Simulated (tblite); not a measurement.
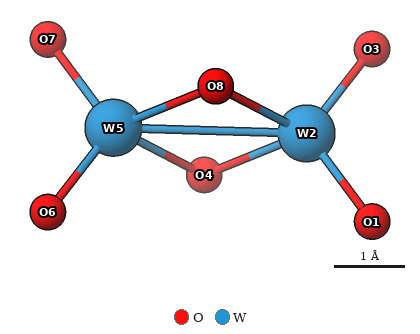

Figure 1. The input geometry (ball-and-stick view, seen at a tilt; atoms are numbered from 1 in the order of the input). Sticks mark near contacts. Bond lengths as drawn: O–W 1.70 to 1.94 Å and W–W 2.79 Å.

**W₂O₆: frequency calculation**

The run: frequency calculation of W₂O₆ ((WO3)2). Method and program: GFN2-xTB, R-SCC, GBSA solvent ether (tblite 0.8.0).

The geometry was optimised with GFN2-xTB.

### Input (script.py)
```python
"""GFN2-xTB harmonic vibrations with ASE"""
import json
import numpy as np
from ase.io import read
from tblite.ase import TBLite
from ase.units import kJ, mol as mol_
from ase.units import Debye
from ase.vibrations import Vibrations
from ase.thermochemistry import IdealGasThermo

mol = read("start.xyz")
start = mol.get_positions()

mol.calc = TBLite(
    method="GFN2-xTB",
    accuracy=0.1,
    solvation=("gbsa", "ether", "bar1mol"),
    verbosity=0,
)
print(f"E: {mol.get_potential_energy() / (kJ / mol_):.6f} kJ/mol")
print(f"Dipole: {np.linalg.norm(mol.get_dipole_moment()) / Debye:.4f} D")
for a, q in zip(mol, mol.get_charges()):
    print(f"{a.symbol}{a.index + 1} {q:+.4f}")
vib = Vibrations(mol, delta=0.01, nfree=4)
vib.run()
vib.summary()
nvib = 3 * len(mol) - 6
keep = np.sort(np.argsort(np.abs(vib.get_energies()))[-nvib:])  # drop translations and rotations, keep imaginary modes
hnu = vib.get_energies()[keep]
thermo = IdealGasThermo(vib_energies=hnu, potentialenergy=mol.get_potential_energy(), atoms=mol, geometry="nonlinear",
                        symmetrynumber=4, spin=0.0, ignore_imag_modes=True)
G = thermo.get_gibbs_energy(temperature=373.15, pressure=100000.0)
H, S = thermo.get_enthalpy(373.15, verbose=False), thermo.get_entropy(373.15, 100000.0, verbose=False)
json.dump(dict(energy=mol.get_potential_energy(), forces=mol.get_forces().tolist(), dipole=mol.get_dipole_moment().tolist(), charges=mol.get_charges().tolist(),
               symbols=mol.get_chemical_symbols(), start=start.tolist(), final=mol.positions.tolist(), hnu=[[e.real, e.imag] for e in hnu], G=G, H=H, S=S, zpe=thermo.get_ZPE_correction()), open("results.json", "w"))
```

### File start.xyz
```
8

O     -1.343136     1.602795    -1.754978
W     -0.163801     0.470505    -1.300690
O      0.796952    -0.022287    -2.609510
O      0.865389     1.004291     0.255010
W      0.163183    -0.470926     1.300712
O     -0.795179     0.022993     2.610974
O      1.343331    -1.603120     1.753006
O     -0.866719    -1.004260    -0.254524
```

Run on 1 thread of Arm Neoverse V1, 24 GiB of memory available, shared host.

Launched with:
```bash
python script.py
```

### Log
```
E: -77065.894946 kJ/mol
Dipole: 0.0102 D
O1 -0.4794
W2 +1.3661
O3 -0.4794
O4 -0.4071
W5 +1.3661
O6 -0.4795
O7 -0.4795
O8 -0.4072
---------------------
  #    meV     cm^-1
---------------------
  0    1.7i     13.3i
  1    0.5i      4.0i
  2    0.0i      0.0i
  3    0.0i      0.0i
  4    0.0i      0.0i
  5    2.1      16.6
  6    8.0      64.9
  7   14.0     112.6
  8   14.9     120.0
  9   16.4     132.6
 10   16.7     134.7
 11   19.4     156.4
 12   27.6     222.6
 13   27.6     223.0
 14   30.5     246.4
 15   31.7     255.8
 16   33.0     266.0
 17   34.2     275.8
 18   43.2     348.4
 19   47.5     383.4
 20   96.7     779.8
 21   97.3     785.2
 22   98.2     791.7
 23   98.3     792.6
---------------------
Zero-point energy: 0.379 eV
Enthalpy components at T = 373.15 K:
===============================
Enthalpy components at T = 373.15 K:
===============================
E_pot               -798.732 eV
E_ZPE                  0.378 eV
Cv_trans (0->T)        0.048 eV
Cv_rot (0->T)          0.048 eV
Cv_vib (0->T)          0.316 eV
-------------------------------
U                   -797.942 eV
===============================
(C_v -> C_p)           0.032 eV
-------------------------------
H                   -797.909 eV
===============================

Entropy components at T = 373.15 K and P = 100000.0 Pa:
=================================================
{"":15s}{"S":13s}     {"T*S:13s}
S_trans (1 bar)    0.0019701 eV/K        0.735 eV
S_rot              0.0012452 eV/K        0.465 eV
S_elec             0.0000000 eV/K        0.000 eV
S_vib              0.0016949 eV/K        0.632 eV
S (1 bar -> P)    -0.0000000 eV/K       -0.000 eV
-------------------------------------------------
S                  0.0049102 eV/K        1.832 eV
=================================================

Free energy components at T = 373.15 K and P = 100000.0 Pa:
=======================
    H       -797.909 eV
 -T*S         -1.832 eV
-----------------------
    G       -799.742 eV
=======================
```

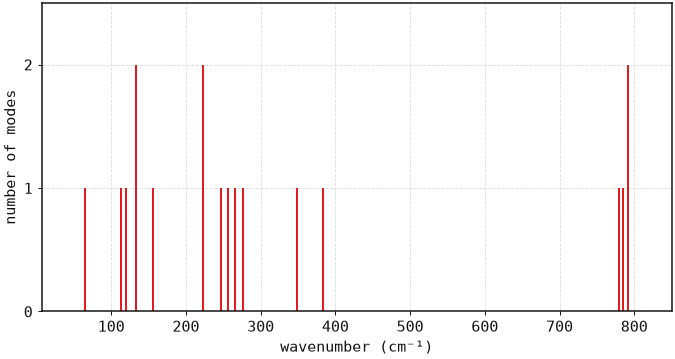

Figure 2. Harmonic vibrational wavenumbers from the force constants; neighbouring modes closer than 3 cm⁻¹ are counted in one stick. 18 modes from 65 to 793 cm⁻¹, none imaginary.

### Key numbers

```csv
quantity,value
outcome,converged
total energy,−29.352849 hartree
largest force,0.004 eV/Å
zero-point energy,0.013878 hartree
dipole moment,0.01 D
"wavenumbers, lowest and highest",65 and 793 cm⁻¹
wall time,2.2 s
peak memory,0.12 GiB
```
